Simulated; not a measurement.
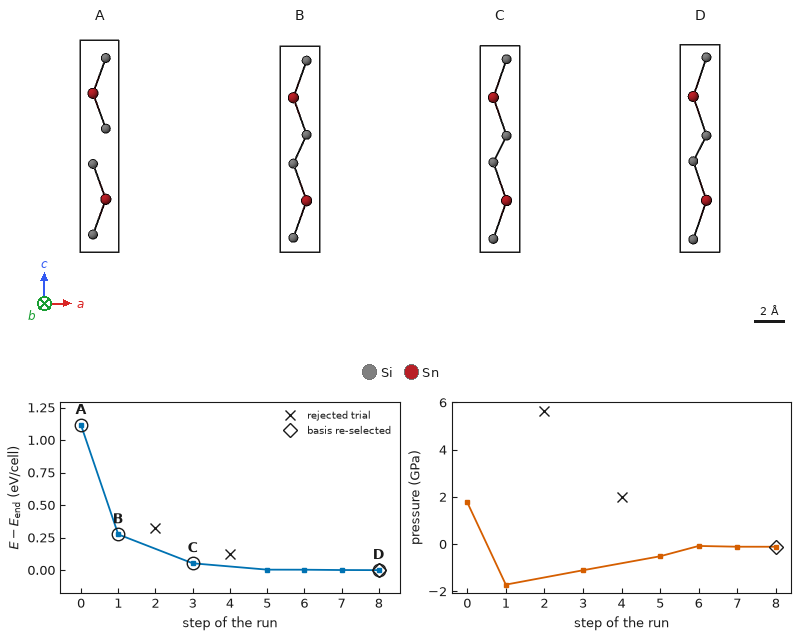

Frames of a relaxation of a crystal of Si2Sn (a generated structure, set up in P6_3/mmc) (coarse preliminary run), marked on the history of the run. Style: ball-and-stick. Shown: the cell of the calculation, along the b axis.

Computed with DFT PBE, scalar-relativistic, plane waves, PAW.

The input:
```yaml
crystal:
  lattice:
    - [3.04855753, 0.0, 0.0]
    - [-1.52427876, 2.64012826, 0.0]
    - [0.0, 0.0, 14.52767837]
  atoms:
    - { symbol: Si, position: [0.33333333, 0.66666667, 0.08333333] }
    - { symbol: Si, position: [0.33333333, 0.66666667, 0.41666667] }
    - { symbol: Si, position: [0.66666667, 0.33333333, 0.91666667] }
    - { symbol: Si, position: [0.66666667, 0.33333333, 0.58333333] }
    - { symbol: Sn, position: [0.33333333, 0.66666667, 0.75] }
    - { symbol: Sn, position: [0.66666667, 0.33333333, 0.25] }
basis:
  ecutwfc: 420
kpoints:
  mp_grid: { grid: [6, 6, 2] }
hamiltonian:
  xc: pbe
scf:
  occupations: { method: gaussian, width: 0.1 }
  lower_state_search: "off"
output:
  forces: true
  stress: true
  eigenvalues: true
relax:
  adjacent_minimum: "off"
  f_tol: 0.04
  max_steps: 70
  cell: { stress_tol: 0.4 }
```

Command:
```bash
dft run input.yaml --threads 1 --pin off --max-ram 2560MiB --backend cpu --events-out ev --progress --plain --runs-dir out
```

Describe the path.

Answer. The largest moves relative to the cell, 0.31 Å, are those of Si1, Si2, Si3 and Si4. Si2 goes along +c. Sn stays in place. The volume changes by +2.8 %, with a = b 3.049 → 3.123 Å (+2.4 %), c 14.528 → 14.237 Å (−2.0 %). Some distances before and after: Si1–Si3 2.993 → 2.512 Å, Si1–Sn6 2.993 → 3.234 Å, Sn5–Sn5 3.049 → 3.123 Å. The space group stays P6_3/mmc (No. 194). The energy falls by 1.115 eV per cell of the calculation in 5 accepted moves (8 points after the start). The largest force component goes from 1.1 to 0.0046 eV/Å. The pressure goes from 1.78 to −0.11 GPa. The line search rejected the trial steps at points 2, 4 of the run, counted from 0. The SCF was repeated once at an unchanged geometry on a basis and grid sized afresh for the cell, which shifted the energy by 0.8 meV per cell of the calculation at most. Cost: 85 s on 1 thread of Intel(R) Xeon(R) Processor @ 2.50GHz (Skylake/Cascade Lake), with other jobs on the host, peak memory 0.42 GiB. Energy changes below include the shifts from bases selected anew. From step 0 to 1: Si atoms move most (0.19 Å), volume +3.2 %, energy −0.840 eV per cell of the calculation. From step 1 to 3: Si atoms move most (0.08 Å), volume −0.1 %, energy −0.222 eV per cell of the calculation. From step 3 to 8: Si atoms move most (0.04 Å), volume −0.2 %, energy −52.6 meV per cell of the calculation.

```tsv
step	E − E(0), meV/atom	largest force component, eV/Å	pressure, GPa	volume, Å³/atom	note
0	0.00	1.1351	1.78	19.488	
1	-140.00	0.7787	-1.71	20.116	
2	-131.85	1.3267	5.66	19.247	rejected
3	-177.05	0.5467	-1.11	20.087	
4	-164.58	1.0579	2.00	19.980	rejected
5	-185.21	0.1207	-0.51	20.125	
6	-185.28	0.0765	-0.08	20.069	
7	-185.70	0.0046	-0.11	20.041	
8	-185.82	0.0046	-0.11	20.041	same geometry, new basis
```
